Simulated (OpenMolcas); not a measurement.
**A workflow on C2H6Si (SMILES CC[SiH])**

Aim: the energy (HF/ANO-R0), then the energy (CASSCF(2,2)/ANO-R1), then an energy scan (CASPT2(2,2)/ANO-R1), then the energy along one coordinate (SC-NEVPT2(2,2)/ANO-R1), then the energy along one coordinate (MC-PDFT[tPBE](2,2)/ANO-R1) of C2H6Si. 

The results are computed with OpenMolcas 26.06.

### Step 1. Starting point

C2H6Si has 9 atoms, charge 0, and is taken as a singlet. SMILES: `CC[SiH]`. Geometry: relaxed at PBE0-D4/def2-TZVP. This is one conformer, not always the lowest.

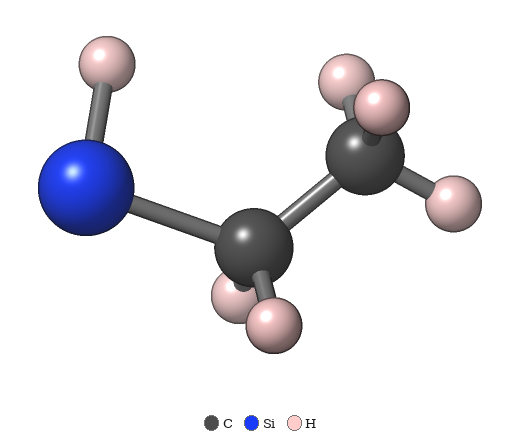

The structure, seen from a chosen angle (carbon dark grey, silicon blue, hydrogen pink).

### Step 2. The energy at HF/ANO-R0 (sfX2C) (run 1)

Contents of coord.xyz:

```xyz
9

C     -0.593600     0.495600    -0.562700
C      0.423400    -0.563800    -0.158900
Si     1.475100    -0.358700     1.398700
H     -1.208900     0.173100    -1.407700
H     -0.098000     1.423000    -0.860500
H     -1.258400     0.736300     0.269500
H      1.051000    -0.864800    -1.004300
H     -0.103000    -1.497700     0.133400
H      0.401100     0.410600     2.175300
```

Contents of step1.input:

```
&GATEWAY
  Coord
  coord.xyz
  Basis
  ANO-R0
  Group
  NoSym

&SEWARD

&SCF
  PrOrbitals
  0

&LOCALISATION
  Occupied
  Freeze
  Pipek-Mezey

&LOCALISATION
  FileOrb
  $Project.LocOrb
  Virtual
  Pipek-Mezey
```

Run with:

```
$ export MOLCAS_MEM=1860
$ pymolcas step1.input > step1.log
```

Output, cut to the lines that bear on the results:

```text
--- Start Module: gateway ---
[...]
--- Stop Module: gateway /rc=_RC_ALL_IS_WELL_ ---
[...]
      Basis functions           25
[...]
       Convergence after  12 Iterations
[...]
::    Total SCF energy                               -368.2120672951
[...]
      Total spin, S                                     0.0000000000
[...]
      Total electronic charge=   32.000000
      Total            charge=   -0.000000
[...]
      Dipole Moment (debye):
      Origin of the operator (angstrom)=    0.6549   -0.1804    0.5131
                   X=  2.7439E-01               Y= -5.4180E-01               Z= -1.3741E+00           Total=  1.5023E+00
      Quadrupole Moment (debye*angstrom):
[...]
--- Start Module: localisation ---
[...]
--- Stop Module: localisation /rc=_RC_ALL_IS_WELL_ ---
--- Start Module: localisation ---
[...]
--- Stop Module: localisation /rc=_RC_ALL_IS_WELL_ ---
[...]
```

It took 2.7 s on 1 thread of Arm Neoverse V1, shared host; peak memory 0.41 GiB.

### Step 3. The energy at CASSCF(2,2)/ANO-R1 (sfX2C, RICD fitting) (run 2)

coord.xyz is that of step 2.

Contents of step2.input:

```
* C2H6Si CASSCF
>>> EXPORT MOLCAS_PRINT=2
&GATEWAY
Coord=coord.xyz
Basis=ANO-R0
Group=NoSym
&SEWARD
&RASSCF
FileOrb=$CurrDir/step1.LocOrb
Alter=2
1 12 16
1 17 25
Spin=1
Nactel=2 0 0
Inactive=15
Ras2=2
OrbListing=Nothing
>>> COPY $Project.RunFile RUNFIL1
>>> COPY $Project.RasOrb INPORB
&GATEWAY
Coord=coord.xyz
Basis=ANO-R1
Group=NoSym
RICD
&SEWARD
>>> COPY $Project.RunFile RUNFIL2
&EXPBAS
&RASSCF
FileOrb=$Project.ExpOrb
Spin=1
Nactel=2 0 0
Inactive=15
Ras2=2
OrbListing=Nothing
```

Run with:

```
$ export MOLCAS_MEM=1860
$ pymolcas step2.input > step2.log
```

Output, cut to the lines that bear on the results:

```text
--- Start Module: gateway ---
[...]
      Basis functions           25
[...]
      Number of active orbitals                  2
[...]
      Spin quantum number                      0.0
[...]
      Active orbitals                            2
[...]
      Number of CSFs                             3
[...]
      Number of root(s) required                 1
[...]
      Convergence after 10 iterations
[...]
      printout of CI-coefficients larger than  0.05 for root  1
      energy=    -368.225723
      conf/sym  11     Coeff  Weight
             1  20   0.99571 0.99145
             3  02  -0.09248 0.00855
      Natural orbitals and occupation numbers for root  1
      sym 1:   1.982896   0.017104
      ************************************************************************************************************************
      *                                                    Final results                                                     *
[...]
::    RASSCF root number  1 Total energy:   -368.22572349
[...]
      Basis functions           76
[...]
      Convergence after 14 iterations
[...]
::    RASSCF root number  1 Total energy:   -368.77398501
[...]
      Total electronic charge=   32.000000
      Total            charge=   -0.000000
[...]
```

It took 7.8 s on 1 thread of Arm Neoverse V1, shared host; peak memory 0.41 GiB.

### Step 4. An energy scan at CASPT2(2,2)/ANO-R1 (sfX2C, RICD fitting, ipea shift 0.25 Eh, pt2 variant SS) (run 3)

Contents of step3.input:

```
>>> EXPORT MOLCAS_PRINT=2
>>> COPY $CurrDir/step2.RasOrb $Project.RasOrb
>>> ForEach K in (1, 2, 3, 4, 5, 6, 7, 8, 9)
&GATEWAY
Coord
$CurrDir/point$K.xyz
Basis
ANO-R1
Group
NoSym
RICD
&SEWARD
&RASSCF
FileOrb
$Project.RasOrb
Spin
1
Nactel
2 0 0
Inactive
15
Ras2
2
OrbListing
Nothing
&CASPT2
Imaginary
0.2
Frozen
7
>>> EndDo
```

Run with:

```
$ export MOLCAS_MEM=1860
$ pymolcas step3.input > step3.log
```

Output:

```text
--- Start Module: gateway ---

                                              &GATEWAY

                       available to each process: 1.9 GB of memory, 1 thread

++    Symmetry information:
      ---------------------

                    Character Table for C1

                             E
                    a        1  x, y, xy, Rz, z, xz, Ry, yz, Rx, I
--

++    Basis set information:
      ----------------------

      Basis set label: C.ANO-R...3S2P1D.

      Electronic valence basis set:
      ------------------
      Associated Effective Charge   6.000000 au
      Associated Actual Charge      6.000000 au
      Nuclear Model: Finite nucleus - Gaussian distribution
        Gaussian exponent, Xi/bohr**(-2):  6.80775E+08

      Shell  nPrim  nBasis  Cartesian Spherical Contaminant
         s      12       3        X
         p       7       2        X
         d       3       1                 X

      Basis set label: SI.ANO-R...4S3P1D.

      Electronic valence basis set:
      ------------------
      Associated Effective Charge  14.000000 au
      Associated Actual Charge     14.000000 au
      Nuclear Model: Finite nucleus - Gaussian distribution
        Gaussian exponent, Xi/bohr**(-2):  4.34677E+08

      Shell  nPrim  nBasis  Cartesian Spherical Contaminant
         s      16       4        X
         p      11       3        X
         d       7       1                 X

      Basis set label: H.ANO-R...2S1P.

      Electronic valence basis set:
      ------------------
      Associated Effective Charge   1.000000 au
      Associated Actual Charge      1.000000 au
      Nuclear Model: Finite nucleus - Gaussian distribution
        Gaussian exponent, Xi/bohr**(-2):  2.12482E+09

      Shell  nPrim  nBasis  Cartesian Spherical Contaminant
         s       7       2        X
         p       4       1        X
--

++    Molecular structure info:
      -------------------------

                    ************************************************
                    **** Cartesian Coordinates / bohr, angstrom ****
                    ************************************************

     Center  Label                x              y              z                     x              y              z
        1      C1              -0.929881       0.736689      -0.987170             -0.492072       0.389839      -0.522388
        2      C2               0.800110      -1.065428      -0.300277              0.423400      -0.563800      -0.158900
        3      SI3              2.787535      -0.677845       2.643160              1.475100      -0.358700       1.398700
[... 5 lines of this table left out ...]
        9      H9               0.757969       0.775922       4.110721              0.401100       0.410600       2.175300

                    ***************************************
                    *    InterNuclear Distances / bohr    *
                    ***************************************

               1 C1            2 C2            3 SI3           4 H4            5 H5            6 H6
    1 C1       0.000000
    2 C2       2.590814        0.000000
    3 SI3      5.385108        3.572660        0.000000
    4 H4       2.067178        3.873728        7.196338        0.000000
[... 4 lines of this table left out ...]
    9 H9       5.370184        4.780089        2.895913        7.305192        5.961781        4.611743

               7 H7            8 H8            9 H9
    7 H7       0.000000
    8 H8       3.287602        0.000000
    9 H9       6.589394        5.366650        0.000000

                    *******************************************
                    *    InterNuclear Distances / angstrom    *
                    *******************************************

               1 C1            2 C2            3 SI3           4 H4            5 H5            6 H6
    1 C1       0.000000
    2 C2       1.371000        0.000000
    3 SI3      2.849676        1.890570        0.000000
    4 H4       1.093904        2.049888        3.808138        0.000000
[... 4 lines of this table left out ...]
    9 H9       2.841779        2.529514        1.532451        3.865741        3.154839        2.440429

               7 H7            8 H8            9 H9
    7 H7       0.000000
    8 H8       1.739724        0.000000
    9 H9       3.486957        2.839909        0.000000

                    **************************************
                    *    Valence Bond Angles / degree    *
                    **************************************
                          Atom centers                 Phi
                      2 C2       1 C1       4 H4       112.04
                      2 C2       1 C1       5 H5       111.08
                      2 C2       1 C1       6 H6       110.96
                      4 H4       1 C1       5 H5       107.14
                      4 H4       1 C1       6 H6       108.13
                      5 H5       1 C1       6 H6       107.26
                      1 C1       2 C2       7 H7       111.67
                      1 C1       2 C2       8 H8       109.76
                      7 H7       2 C2       8 H8       104.10

[... 148 lines left out ...]
      Convergence after 10 iterations
[... 12 lines left out ...]
      conf/sym  11     Coeff  Weight
[... 14 lines left out ...]
      RASSCF energy for state  1                   -368.75230383
[... 42 lines left out ...]
      Dipole Moment (debye):
[... 107 lines left out ...]
      Imaginary shift                            0.20
[... 51 lines left out ...]
      Total energy:            -369.1214594834
[... 293 lines left out ...]
                                         RASSCF iterations: Energy and convergence statistics
[... 21 lines left out ...]
      energy=    -368.773984
[... 11 lines left out ...]
++    Final optimization conditions:
[... 17 lines left out ...]
      Von Neumann Entropy (Root   1) =  0.06643
[... 95 lines left out ...]
 ###    WARNING: User changed nr of frozen orbitals.                         ###
[... 89 lines left out ...]
      Reference energy:        -368.7739835305
[... 214 lines left out ...]
      Nuclear repulsion energy =   93.27766824
[... 89 lines left out ...]
      printout of CI-coefficients larger than  0.05 for root  1
[... 9 lines left out ...]
      *                                                    Final results                                                     *
[... 19 lines left out ...]
::    RASSCF root number  1 Total energy:   -368.76875550
[... 84 lines left out ...]
      Spin density orbitals for root   1 are written to the SPDORB.1 file
[... 98 lines left out ...]
  FINAL CASPT2 RESULT:
[... 30 lines left out ...]
::    CASPT2 Root  1     Total energy:   -369.13230892
[... 271 lines left out ...]
      Note: transformation to natural orbitals
[... 8 lines left out ...]
      Natural orbitals and occupation numbers for root  1
[... 20 lines left out ...]
      Final state energy(ies):
[... 86 lines left out ...]
      Natural orbitals for root   1 are written to the RASORB.1 file
[... 72 lines left out ...]
 Compute H0 matrices for state    1
[... 34 lines left out ...]
      Reference weight:           0.87388
[... 286 lines left out ...]
      Convergence after 12 iterations
[... 12 lines left out ...]
      conf/sym  11     Coeff  Weight
[... 14 lines left out ...]
      RASSCF energy for state  1                   -368.70003531
[... 42 lines left out ...]
      Dipole Moment (debye):
[... 107 lines left out ...]
      Imaginary shift                            0.20
[... 49 lines left out ...]
      Total energy:            -369.0570159028
[... 279 lines left out ...]
                                         RASSCF iterations: Energy and convergence statistics
[... 21 lines left out ...]
      energy=    -368.661757
[... 11 lines left out ...]
++    Final optimization conditions:
[... 17 lines left out ...]
      Von Neumann Entropy (Root   1) =  0.57235
[... 94 lines left out ...]
 ###    WARNING: User changed nr of frozen orbitals.                         ###
[... 87 lines left out ...]
      Reference energy:        -368.6617572429
[... 215 lines left out ...]
      Nuclear repulsion energy =   79.31424237
[... 89 lines left out ...]
      printout of CI-coefficients larger than  0.05 for root  1
[... 9 lines left out ...]
      *                                                    Final results                                                     *
[... 19 lines left out ...]
::    RASSCF root number  1 Total energy:   -368.63907436
[... 83 lines left out ...]
      Spin density orbitals for root   1 are written to the SPDORB.1 file
[... 97 lines left out ...]
  FINAL CASPT2 RESULT:
[... 32 lines left out ...]
::    CASPT2 Root  1     Total energy:   -368.98872941
[... 271 lines left out ...]
      Note: transformation to natural orbitals
[... 8 lines left out ...]
      Natural orbitals and occupation numbers for root  1
[... 20 lines left out ...]
      Final state energy(ies):
[... 85 lines left out ...]
      Natural orbitals for root   1 are written to the RASORB.1 file
[... 72 lines left out ...]
 Compute H0 matrices for state    1
[... 32 lines left out ...]
      Reference weight:           0.87406
[... 286 lines left out ...]
      Convergence after 10 iterations
[... 12 lines left out ...]
      conf/sym  11     Coeff  Weight
[... 14 lines left out ...]
      RASSCF energy for state  1                   -368.62860730
[... 42 lines left out ...]
      Dipole Moment (debye):
[... 26 lines left out ...]
      Total       -0.7269  -0.7242   0.3622   0.2416   0.2416   0.2432   0.2373   0.2174  -0.0923
--

      Natural Bond Order analysis for root number:  1

++    Natural Bond Order analysis
      ---------------------------
      Based on LoProp computed density
      -------------------------------------------------------------------------------------
      Atom A       Atom B       Bond Order
        SI3          H9             0.816
      -------------------------------------------------------------------------------------
      NBO located      1.632 electrons involved in    1 bonds.
      NBO located      0.997 non-bonded electrons on atom C1
      NBO located      0.998 non-bonded electrons on atom C2
      NBO located      0.952 non-bonded electrons on atom SI3
      NBO located      0.998 non-bonded electrons on atom SI3
      NBO located      1.000 non-bonded electrons on atom SI3
      NBO located      0.999 non-bonded electrons on atom SI3
      NBO located      1.000 non-bonded electrons on atom SI3
      The remaining    9.995 electrons are to be considered as diffuse
--

--

      Average orbitals are written to the RASORB file
      Natural orbitals for root   1 are written to the RASORB.1 file
      Spin density orbitals for root   1 are written to the SPDORB.1 file

--- Stop Module: rasscf /rc=_RC_ALL_IS_WELL_ ---
--- Module rasscf spent 1 second ---

--- Start Module: caspt2 ---

                                              &CASPT2

                       available to each process: 1.9 GB of memory, 1 thread

 ###############################################################################
 ###    WARNING: User changed nr of frozen orbitals.                         ###
 ###############################################################################

++    Wave function specifications:
      -----------------------------

      Number of closed shell electrons          16
      Number of electrons in active shells       2
      Max number of holes in RAS1 space          0
      Max number of electrons in RAS3 space      0
      Number of inactive orbitals                8
      Number of active orbitals                  2
      Number of secondary orbitals              59
      Spin quantum number                      0.0
      State symmetry                             1
      Number of CSFs                             3
      Number of CASSCF root(s) available         1
      CASPT2 state passed to geometry opt.       1
      A file JOBMIX will be created
      This is a CASSCF or RASSCF reference function
--

++    Orbital specifications:
      -----------------------

      Symmetry species                           1
                                                 a
      Frozen orbitals                            7
      Inactive orbitals                          8
      Active orbitals                            2
      Secondary orbitals                        59
      Deleted orbitals                           0
      Number of basis functions                 76
--

++    CASPT2 specifications:
      ----------------------

      Type of calculation                        SS-CASPT2
      Fock operator                              state-specific
      IPEA shift                                 0.25
      Real shift                                 0.00
      Imaginary shift                            0.20
      The input orbitals will be transformed to quasi-canonical
--

--------------------------------------------------------------------------------
 Estimated memory requirements:
  POLY3 :                   250070
  RHS:                      396484
  SIGMA :                   377440
  PRPCTL:                        0
 Available workspace:    232486788

++ CASPT2 computation for group   1

********************************************************************************
 Multi-State initialization phase begins for group   1
--------------------------------------------------------------------------------
********************************************************************************
 Compute H0 matrices for state    1
--------------------------------------------------------------------------------
--------------------------------------------------------------------------------
 H0 matrices have been computed.

********************************************************************************
  CASPT2 EQUATION SOLUTION
--------------------------------------------------------------------------------

  Total nr of CASPT2 parameters:
   Before reduction:      186345
   After  reduction:      178704

 Variance of |WF0>:       0.9693049647

 The contributions to the second order correlation energy in atomic units.
-----------------------------------------------------------------------------------------------------------------------------
  IT.      VJTU        VJTI        ATVX        AIVX        VJAI        BVAT        BJAT        BJAI        TOTAL       RNORM
-----------------------------------------------------------------------------------------------------------------------------
   1     0.000000   -0.000012    0.000000   -0.011232   -0.015447   -0.000031   -0.063228   -0.252354   -0.342304    0.002406
   2     0.000000   -0.000012    0.000000   -0.011352   -0.015457   -0.000031   -0.063291   -0.252393   -0.342537    0.000381
   3     0.000000   -0.000012    0.000000   -0.011357   -0.015457   -0.000031   -0.063291   -0.252390   -0.342538    0.000051
   4     0.000000   -0.000012    0.000000   -0.011356   -0.015457   -0.000031   -0.063288   -0.252389   -0.342533    0.000005
-----------------------------------------------------------------------------------------------------------------------------

  FINAL CASPT2 RESULT:

      Reference energy:        -368.6286072968
      E2 (Non-variational):      -0.3425326363
      Shift correction:          -0.0028951989
      E2 (Variational):          -0.3454278352
      Total energy:            -368.9740351320
      Residual norm:              0.0000005016
      Reference weight:           0.87468

      Contributions to the CASPT2 correlation energy
      Active & Virtual Only:         -0.0000314805
      One Inactive Excited:          -0.0746439728
      Two Inactive Excited:          -0.2678571830

++ Denominators, etc.
--------------------------------------------------------------------------------------------------------------
 Report on small energy denominators, large coefficients, and large energy contributions.
CASE  SYMM ACTIVE-MIX  NON-ACTIVE INDICES          DENOMINATOR     RHS VALUE       COEFFICIENT     CONTRIBUTION
VJTU     1  Mu1.0001  In1.015                       0.29592731      0.00000210      0.00656460      0.00000001
ATVX     1  Mu1.0001  Se1.018                       0.27700148     -0.00000196     -0.00204362      0.00000000
ATVX     1  Mu1.0002  Se1.018                       0.29612389      0.00000133      0.00255763      0.00000000
[... 9 lines of this table left out ...]
BJAIM    1  Se1.025 In1.014 Se1.027 In1.015         1.48341004     -0.04048407      0.02718310     -0.00110048
--

   (Skipping property calculation,
    use PROP keyword to activate)
--

  Total CASPT2 energies:
::    CASPT2 Root  1     Total energy:   -368.97403513

  A NEW JOBIPH FILE NAMED 'JOBMIX' IS PREPARED.
********************************************************************************
--- Stop Module: caspt2 /rc=_RC_ALL_IS_WELL_ ---

>>> END FOREACH

.##################.
.# Happy landing! #.
.##################.

    Timing: Wall=49.66 User=43.04 System=6.45
```

It took 50 s on 1 thread of Arm Neoverse V1, shared host; peak memory 0.08 GiB.

The scan, from its lowest point:

```csv
C2–C1 (Å),energy (kJ/mol)
1.371,48.8
1.523,0.0
1.675,20.3
1.904,100.3
2.208,218.0
2.589,328.0
3.046,397.2
3.655,428.0
4.569,435.8
```

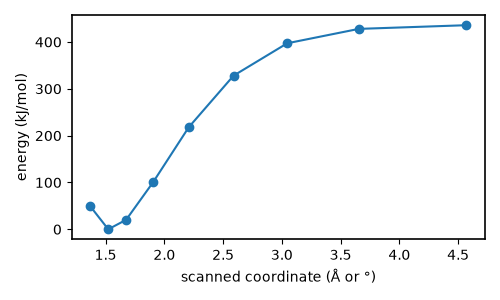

Energy along the scan.

[end of part 1 of 3]
